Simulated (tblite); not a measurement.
## Geometry relaxation, with input and output: C7H9FOSi (part 1 of 2)

C7H9FOSi, SMILES FCc1ccc(O[SiH3])cc1, computed with GFN2-xTB geometry optimisation, gas phase (tblite 0.8.0).

It belongs to a series of runs on one base structure; here: H on C replaced by CH2F.

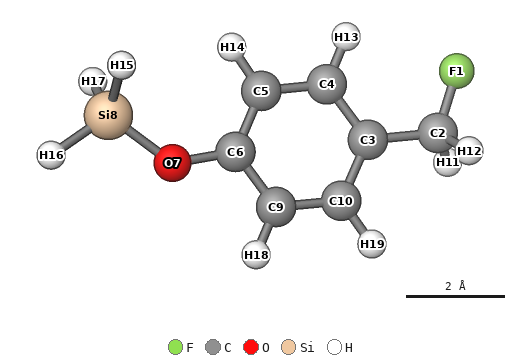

Fig. 1: The starting structure (ball-and-stick view, seen at a tilt; atoms are numbered from 1 in the order of the input). Bond lengths as drawn: C–C 1.39 to 1.49 Å, C–F 1.36 Å, C–H 1.08 to 1.11 Å, C–O 1.36 Å, H–Si 1.49 Å and O–Si 1.65 Å.

**Input file**
```
{"job": {"kind": "relax", "xc": "GFN2-xTB", "basis": "xTB"}, "charge": 0, "multiplicity": 1}
F      3.457600     1.913000    -0.218300
C      3.230200     0.602300     0.050400
C      1.790300     0.208400     0.063900
C      0.783300     1.166400    -0.214200
C     -0.567700     0.793200    -0.196500
C     -0.937600    -0.524000     0.062200
O     -2.219700    -0.978200     0.087000
Si    -3.687800    -0.260700    -0.148000
C      0.060200    -1.475900     0.332200
C      1.399900    -1.111100     0.333900
H      3.770900     0.015600    -0.697000
H      3.669200     0.396800     1.045200
H      1.051300     2.193300    -0.407000
H     -1.301600     1.560100    -0.418100
H     -3.899200     0.836500     0.834500
H     -4.778100    -1.269100     0.018300
H     -3.758300     0.313700    -1.516400
H     -0.228300    -2.506800     0.540900
H      2.155600    -1.864100     0.545700
```

The first line tells a small driver script what to run in tblite; the rest is the geometry in Å.

Machine: 1 CPU thread, shared host.

Run as:
```bash
OMP_NUM_THREADS=1 python <driver script> task.json out
```

**Log**
```
step      E/eV     max force
  0    -820.50083    1.643
  1    -820.56023    0.684
  2    -820.58608    0.545
  3    -820.61419    0.349
  4    -820.62148    0.333
  5    -820.63443    0.288
  6    -820.64359    0.247
  7    -820.65510    0.228
  8    -820.66129    0.157
  9    -820.66555    0.135
 10    -820.66831    0.125
 11    -820.67043    0.117
 12    -820.67181    0.090
 13    -820.67289    0.075
 14    -820.67381    0.070
 15    -820.67436    0.045
 16    -820.67456    0.022
 17    -820.67466    0.024
 18    -820.67474    0.022
 19    -820.67479    0.016
 20    -820.67481    0.012
 21    -820.67482    0.007
```

**Trajectory as extended XYZ (Å, eV, eV/Å), 22 frames, from step=0 to step=21**
```
19
Properties=species:S:1:pos:R:3:forces:R:3 step=0 energy=-820.50083
F     3.4576    1.9130   -0.2183   -0.1140   0.3050  -0.0990
C     3.2302    0.6023    0.0504    0.2820  -0.6580   0.5460
C     1.7903    0.2084    0.0639   -1.5080   0.5760  -0.3050
C     0.7833    1.1664   -0.2142    0.0120  -1.2650   0.4340
C    -0.5677    0.7932   -0.1965    0.6120   0.2040  -0.1330
C    -0.9376   -0.5240    0.0622    0.0770  -0.3570   0.1280
O    -2.2197   -0.9782    0.0870   -0.4150   0.4780  -0.1150
Si   -3.6878   -0.2607   -0.1480   -0.1370   0.1530  -0.0300
C     0.0602   -1.4759    0.3322    0.1370   0.1960  -0.0300
C     1.3999   -1.1111    0.3339   -0.0370   0.3060  -0.0910
H     3.7709    0.0156   -0.6970    0.1460  -0.0170  -0.1320
H     3.6692    0.3968    1.0452    0.0310   0.0870  -0.1820
H     1.0513    2.1933   -0.4070    0.0290  -0.0800  -0.0310
H    -1.3016    1.5601   -0.4181   -0.0630  -0.2760   0.0900
H    -3.8992    0.8365    0.8345    0.1490  -0.2980  -0.2280
H    -4.7781   -1.2691    0.0183    0.7950   0.2070  -0.0100
H    -3.7583    0.3137   -1.5164    0.0900  -0.1570   0.3190
H    -0.2283   -2.5068    0.5409    0.0580   0.4020  -0.0850
H     2.1556   -1.8641    0.5457   -0.1450   0.1940  -0.0480
19
Properties=species:S:1:pos:R:3:forces:R:3 step=1 energy=-820.56023
F     3.4559    1.9174   -0.2197   -0.1220  -0.0830   0.0100
C     3.2343    0.5929    0.0582   -0.2540  -0.1480   0.0400
C     1.7688    0.2167    0.0596    0.1780  -0.2990   0.0440
C     0.7835    1.1484   -0.2080   -0.2250   0.4450   0.0010
C    -0.5589    0.7961   -0.1984   -0.1820  -0.3950  -0.0160
C    -0.9365   -0.5291    0.0640   -0.0550   0.1650  -0.0080
O    -2.2256   -0.9714    0.0854   -0.1260   0.3870  -0.0770
Si   -3.6898   -0.2585   -0.1484   -0.0900   0.1820  -0.0420
C     0.0622   -1.4731    0.3317    0.0830   0.0400   0.0000
C     1.3994   -1.1068    0.3326   -0.1290   0.1640  -0.0670
H     3.7730    0.0154   -0.6989    0.0750  -0.0170  -0.0640
H     3.6696    0.3980    1.0426    0.0910   0.0150   0.0770
H     1.0517    2.1921   -0.4075   -0.0600  -0.5240   0.0640
H    -1.3025    1.5562   -0.4168    0.0210  -0.2660   0.0860
H    -3.8971    0.8322    0.8312    0.1200  -0.2070  -0.1560
H    -4.7668   -1.2661    0.0181    0.6750   0.1100   0.0060
H    -3.7571    0.3114   -1.5119    0.0730  -0.1090   0.2220
H    -0.2274   -2.5011    0.5397    0.0550   0.2960  -0.0600
H     2.1536   -1.8613    0.5451   -0.1290   0.2440  -0.0610
19
Properties=species:S:1:pos:R:3:forces:R:3 step=2 energy=-820.58608
F     3.4537    1.9174   -0.2200   -0.1470  -0.2080   0.0440
C     3.2317    0.5881    0.0610   -0.1930   0.0040  -0.1120
C     1.7653    0.2146    0.0590    0.2570  -0.0530   0.0240
C     0.7802    1.1498   -0.2062   -0.1410   0.1580   0.0260
C    -0.5591    0.7911   -0.1992   -0.1890  -0.1650  -0.0320
C    -0.9370   -0.5281    0.0644   -0.0980  -0.0020   0.0090
O    -2.2292   -0.9638    0.0838    0.0100   0.2970  -0.0480
Si   -3.6916   -0.2552   -0.1492    0.0080   0.1770  -0.0420
C     0.0640   -1.4717    0.3316   -0.1090   0.1190  -0.0280
C     1.3974   -1.1031    0.3313   -0.0790  -0.0210  -0.0210
H     3.7746    0.0150   -0.7004    0.0180   0.0050   0.0030
H     3.6711    0.3986    1.0430    0.0800  -0.0070   0.1060
H     1.0509    2.1841   -0.4066   -0.0290  -0.2870   0.0270
H    -1.3024    1.5511   -0.4152   -0.0070  -0.2420   0.0730
H    -3.8947    0.8280    0.8280    0.0880  -0.1030  -0.0740
H    -4.7536   -1.2637    0.0182    0.5450   0.0060   0.0220
H    -3.7556    0.3092   -1.5073    0.0540  -0.0540   0.1100
H    -0.2264   -2.4951    0.5385    0.0330   0.1580  -0.0290
H     2.1511   -1.8569    0.5440   -0.1030   0.2180  -0.0560
19
Properties=species:S:1:pos:R:3:forces:R:3 step=3 energy=-820.61419
F     3.4463    1.9119   -0.2192   -0.1390  -0.1860   0.0400
C     3.2248    0.5811    0.0621    0.0720   0.1140  -0.0930
C     1.7631    0.2148    0.0576    0.1210  -0.0390   0.0490
C     0.7732    1.1488   -0.2015   -0.0220  -0.1910   0.0230
C    -0.5623    0.7832   -0.2016   -0.0280  -0.0110   0.0170
C    -0.9403   -0.5296    0.0658   -0.1410   0.0810  -0.0420
O    -2.2336   -0.9454    0.0804    0.0770   0.0340   0.0120
Si   -3.6934   -0.2459   -0.1513    0.2240   0.1300  -0.0320
C     0.0622   -1.4655    0.3304   -0.1440   0.0250  -0.0100
C     1.3930   -1.0996    0.3291   -0.0880   0.0760  -0.0360
H     3.7773    0.0149   -0.7020   -0.0610   0.0080   0.0710
H     3.6750    0.3992    1.0459   -0.0170  -0.0270  -0.0060
H     1.0496    2.1682   -0.4053    0.0070   0.1130  -0.0340
H    -1.3030    1.5376   -0.4110   -0.1630  -0.0660   0.0090
H    -3.8892    0.8197    0.8219    0.0200   0.1370   0.1140
H    -4.7210   -1.2606    0.0189    0.2590  -0.2260   0.0590
H    -3.7522    0.3049   -1.4985    0.0160   0.0750  -0.1530
H    -0.2242   -2.4832    0.5362   -0.0240  -0.0750   0.0230
H     2.1450   -1.8452    0.5410    0.0320   0.0280  -0.0140
19
Properties=species:S:1:pos:R:3:forces:R:3 step=4 energy=-820.62148
F     3.4425    1.9082   -0.2185   -0.1100  -0.0630   0.0110
C     3.2244    0.5808    0.0615    0.0700   0.0340  -0.0160
C     1.7639    0.2136    0.0581    0.0470   0.0560   0.0210
C     0.7711    1.1460   -0.2001    0.0740  -0.1030  -0.0050
C    -0.5632    0.7807   -0.2019   -0.0340   0.1060   0.0040
C    -0.9431   -0.5283    0.0654   -0.0470  -0.0270  -0.0140
O    -2.2339   -0.9405    0.0797    0.0500  -0.0410   0.0250
Si   -3.6905   -0.2418   -0.1523    0.1710   0.1100  -0.0250
C     0.0601   -1.4639    0.3300   -0.1430   0.0380  -0.0150
C     1.3905   -1.0970    0.3279   -0.0490  -0.0680   0.0040
H     3.7771    0.0150   -0.7015   -0.0480  -0.0120   0.0490
H     3.6757    0.3990    1.0463   -0.0310  -0.0290  -0.0310
H     1.0493    2.1659   -0.4055   -0.0170   0.0830  -0.0240
H    -1.3057    1.5335   -0.4099   -0.1550  -0.0410   0.0000
H    -3.8875    0.8198    0.8221    0.0100   0.1710   0.1340
H    -4.7092   -1.2633    0.0200    0.2300  -0.2340   0.0590
H    -3.7512    0.3049   -1.4987    0.0110   0.0980  -0.1890
H    -0.2240   -2.4813    0.5359   -0.0350  -0.1010   0.0280
H     2.1441   -1.8421    0.5401    0.0070   0.0240  -0.0160
19
Properties=species:S:1:pos:R:3:forces:R:3 step=5 energy=-820.63443
F     3.4328    1.9010   -0.2173   -0.0320   0.1770  -0.0420
C     3.2247    0.5796    0.0611    0.0030  -0.0970   0.0840
C     1.7661    0.2127    0.0594   -0.1260   0.0300   0.0020
C     0.7694    1.1407   -0.1979    0.0650   0.0720  -0.0590
C    -0.5663    0.7787   -0.2023    0.0680   0.1610   0.0100
C    -0.9487   -0.5269    0.0645    0.0970  -0.0210  -0.0010
O    -2.2339   -0.9323    0.0790   -0.0120  -0.1770   0.0440
Si   -3.6817   -0.2310   -0.1548   -0.0260   0.0740  -0.0130
C     0.0531   -1.4600    0.3290    0.0120  -0.1010   0.0180
C     1.3846   -1.0947    0.3259   -0.0030  -0.1160   0.0330
H     3.7758    0.0144   -0.6997   -0.0060  -0.0570  -0.0110
H     3.6761    0.3979    1.0461   -0.0270  -0.0370  -0.0220
H     1.0479    2.1617   -0.4061   -0.0390   0.0510  -0.0100
H    -1.3145    1.5245   -0.4077   -0.1380   0.0420  -0.0220
H    -3.8839    0.8240    0.8257    0.0050   0.1810   0.1150
H    -4.6799   -1.2738    0.0234    0.2180  -0.1830   0.0470
H    -3.7488    0.3075   -1.5035    0.0090   0.1180  -0.1880
H    -0.2246   -2.4797    0.5361   -0.0540  -0.0750   0.0210
H     2.1419   -1.8352    0.5378   -0.0130  -0.0410  -0.0060
19
Properties=species:S:1:pos:R:3:forces:R:3 step=6 energy=-820.64359
F     3.4250    1.8985   -0.2170    0.0130   0.2300  -0.0520
C     3.2248    0.5778    0.0616   -0.0690  -0.1090   0.0970
C     1.7663    0.2116    0.0607   -0.2010   0.0210  -0.0160
C     0.7686    1.1382   -0.1976    0.0770   0.1830  -0.0780
C    -0.5672    0.7794   -0.2022    0.0090   0.1470   0.0040
C    -0.9514   -0.5251    0.0636    0.1840  -0.0660   0.0250
O    -2.2337   -0.9297    0.0794   -0.0410  -0.1840   0.0370
Si   -3.6756   -0.2218   -0.1568   -0.1380   0.0480  -0.0070
C     0.0484   -1.4596    0.3287    0.0790  -0.1040   0.0180
C     1.3801   -1.0943    0.3249    0.0410  -0.1370   0.0510
H     3.7747    0.0130   -0.6985    0.0170  -0.0710  -0.0420
H     3.6759    0.3964    1.0458   -0.0120  -0.0350   0.0040
H     1.0463    2.1602   -0.4069   -0.0380   0.0310  -0.0030
H    -1.3236    1.5189   -0.4066   -0.0650   0.0600  -0.0220
H    -3.8813    0.8305    0.8305    0.0110   0.1410   0.0550
H    -4.6547   -1.2850    0.0269    0.2170  -0.1130   0.0320
H    -3.7469    0.3117   -1.5106    0.0110   0.1070  -0.1190
H    -0.2260   -2.4801    0.5366   -0.0700  -0.0660   0.0160
H     2.1405   -1.8313    0.5362   -0.0240  -0.0820   0.0020
19
Properties=species:S:1:pos:R:3:forces:R:3 step=7 energy=-820.65510
F     3.4141    1.8980   -0.2173    0.0540   0.1590  -0.0330
C     3.2233    0.5743    0.0633   -0.1330  -0.0490   0.0510
C     1.7632    0.2097    0.0625   -0.1820   0.0150  -0.0350
C     0.7686    1.1379   -0.1986   -0.0530   0.2100  -0.0720
C    -0.5693    0.7826   -0.2020    0.0000   0.0480   0.0060
C    -0.9520   -0.5236    0.0627    0.1430  -0.0610   0.0400
O    -2.2338   -0.9293    0.0806   -0.0370  -0.0990   0.0110
Si   -3.6693   -0.2076   -0.1600   -0.1730  -0.0100   0.0050
C     0.0431   -1.4609    0.3286    0.1510  -0.1260   0.0230
C     1.3744   -1.0956    0.3243    0.0790  -0.1130   0.0570
H     3.7732    0.0097   -0.6973    0.0100  -0.0490  -0.0430
H     3.6756    0.3934    1.0459   -0.0070  -0.0190   0.0240
H     1.0436    2.1595   -0.4082   -0.0060   0.0610  -0.0070
H    -1.3376    1.5120   -0.4054    0.0310   0.0800  -0.0200
H    -3.8772    0.8426    0.8382    0.0210   0.0620  -0.0500
H    -4.6144   -1.3034    0.0324    0.1870  -0.0160   0.0100
H    -3.7439    0.3197   -1.5228    0.0130   0.0780   0.0130
H    -0.2297   -2.4823    0.5377   -0.0820  -0.0340   0.0040
H     2.1382   -1.8277    0.5340   -0.0150  -0.1360   0.0180
19
Properties=species:S:1:pos:R:3:forces:R:3 step=8 energy=-820.66129
F     3.4093    1.8999   -0.2179    0.0550   0.0390  -0.0040
C     3.2205    0.5725    0.0644   -0.1140   0.0150  -0.0030
C     1.7590    0.2091    0.0630   -0.1270   0.0070  -0.0360
C     0.7673    1.1406   -0.2004   -0.0530   0.1420  -0.0390
C    -0.5701    0.7853   -0.2016   -0.0790  -0.0390   0.0040
C    -0.9505   -0.5235    0.0628    0.0820  -0.0640   0.0440
O    -2.2340   -0.9311    0.0815   -0.0120   0.0060  -0.0130
Si   -3.6683   -0.2005   -0.1616   -0.0840  -0.0350   0.0100
C     0.0428   -1.4641    0.3290    0.0880  -0.0690   0.0110
C     1.3728   -1.0981    0.3250    0.0890  -0.0310   0.0370
H     3.7722    0.0073   -0.6971   -0.0250  -0.0070  -0.0100
H     3.6752    0.3915    1.0463   -0.0240  -0.0020   0.0100
H     1.0423    2.1614   -0.4092    0.0110   0.0780  -0.0130
H    -1.3447    1.5102   -0.4052    0.0870   0.0610  -0.0110
H    -3.8749    0.8505    0.8417    0.0240   0.0120  -0.1090
H    -4.5905   -1.3138    0.0356    0.1370   0.0120   0.0020
H    -3.7422    0.3256   -1.5294    0.0120   0.0540   0.0940
H    -0.2332   -2.4846    0.5385   -0.0770  -0.0280   0.0000
H     2.1372   -1.8288    0.5332    0.0110  -0.1490   0.0260
19
Properties=species:S:1:pos:R:3:forces:R:3 step=9 energy=-820.66555
F     3.4076    1.9018   -0.2183    0.0390  -0.0550   0.0170
C     3.2168    0.5719    0.0649   -0.0660   0.0500  -0.0350
C     1.7538    0.2090    0.0625   -0.0110   0.0210  -0.0270
C     0.7657    1.1446   -0.2023   -0.1040   0.0260  -0.0040
C    -0.5721    0.7864   -0.2012   -0.0280  -0.0710   0.0040
C    -0.9479   -0.5249    0.0637   -0.0190  -0.0300   0.0270
O    -2.2341   -0.9325    0.0819    0.0250   0.0680  -0.0240
Si   -3.6691   -0.1971   -0.1622    0.0390  -0.0310   0.0100
C     0.0441   -1.4676    0.3295    0.0440  -0.0250   0.0080
C     1.3738   -1.1004    0.3262    0.0340  -0.0040   0.0160
H     3.7709    0.0057   -0.6970   -0.0640   0.0290   0.0230
H     3.6742    0.3902    1.0466   -0.0540   0.0130  -0.0180
H     1.0417    2.1648   -0.4101    0.0140   0.0780  -0.0160
H    -1.3472    1.5107   -0.4055    0.0820   0.0430  -0.0050
H    -3.8731    0.8559    0.8417    0.0200  -0.0110  -0.1290
H    -4.5740   -1.3202    0.0376    0.0730  -0.0070   0.0030
H    -3.7410    0.3305   -1.5318    0.0080   0.0390   0.1290
H    -0.2370   -2.4870    0.5390   -0.0570  -0.0200  -0.0030
H     2.1370   -1.8328    0.5334    0.0230  -0.1140   0.0230
19
Properties=species:S:1:pos:R:3:forces:R:3 step=10 energy=-820.66831
F     3.4076    1.9025   -0.2183    0.0240  -0.0800   0.0220
C     3.2132    0.5722    0.0648   -0.0150   0.0560  -0.0410
C     1.7502    0.2098    0.0616    0.0220   0.0010  -0.0090
C     0.7626    1.1477   -0.2036   -0.0190  -0.0410   0.0190
C    -0.5734    0.7860   -0.2009   -0.0410  -0.0630   0.0010
C    -0.9464   -0.5265    0.0649   -0.0350  -0.0010   0.0100
O    -2.2338   -0.9324    0.0816    0.0440   0.0680  -0.0190
Si   -3.6691   -0.1958   -0.1624    0.1090  -0.0210   0.0070
C     0.0461   -1.4703    0.3300   -0.0400   0.0050   0.0050
C     1.3752   -1.1022    0.3274    0.0240   0.0370  -0.0050
H     3.7689    0.0053   -0.6966   -0.0820   0.0410   0.0330
H     3.6725    0.3898    1.0464   -0.0740   0.0180  -0.0320
H     1.0416    2.1683   -0.4110   -0.0060   0.0370  -0.0110
H    -1.3470    1.5121   -0.4058    0.0640   0.0170   0.0010
H    -3.8717    0.8589    0.8391    0.0130  -0.0080  -0.1170
H    -4.5630   -1.3240    0.0388    0.0240  -0.0340   0.0070
H    -3.7402    0.3342   -1.5305    0.0030   0.0370   0.1190
H    -0.2404   -2.4888    0.5392   -0.0310  -0.0100  -0.0050
H     2.1372   -1.8376    0.5340    0.0150  -0.0590   0.0140
19
Properties=species:S:1:pos:R:3:forces:R:3 step=11 energy=-820.67043
F     3.4079    1.9019   -0.2180    0.0130  -0.0470   0.0130
C     3.2099    0.5730    0.0643    0.0080   0.0340  -0.0240
C     1.7471    0.2103    0.0606    0.0610  -0.0030   0.0050
C     0.7603    1.1497   -0.2043   -0.0060  -0.0770   0.0260
C    -0.5754    0.7847   -0.2008    0.0370  -0.0070  -0.0020
C    -0.9455   -0.5280    0.0661   -0.0350   0.0210  -0.0060
O    -2.2329   -0.9309    0.0811    0.0490   0.0230  -0.0050
Si   -3.6673   -0.1949   -0.1625    0.1130  -0.0270   0.0090
C     0.0468   -1.4724    0.3305   -0.0270   0.0320   0.0060
C     1.3768   -1.1031    0.3282   -0.0420   0.0040  -0.0120
H     3.7658    0.0056   -0.6958   -0.0770   0.0300   0.0170
H     3.6697    0.3897    1.0456   -0.0800   0.0160  -0.0260
H     1.0412    2.1713   -0.4118   -0.0270  -0.0120  -0.0020
H    -1.3458    1.5132   -0.4059    0.0270   0.0060   0.0020
H    -3.8702    0.8611    0.8347    0.0050   0.0110  -0.0850
H    -4.5526   -1.3279    0.0400   -0.0050  -0.0450   0.0090
H    -3.7394    0.3380   -1.5273   -0.0010   0.0420   0.0810
H    -0.2437   -2.4901    0.5393   -0.0090  -0.0030  -0.0050
H     2.1374   -1.8422    0.5346   -0.0040   0.0040   0.0010
```

The GFN2-xTB geometry optimisation behind this (19 atoms in its input) took 0.41 s of wall time on one thread of Intel Xeon at 2.7 GHz, with a peak memory of 0.18 GiB. The machine was shared with other jobs.
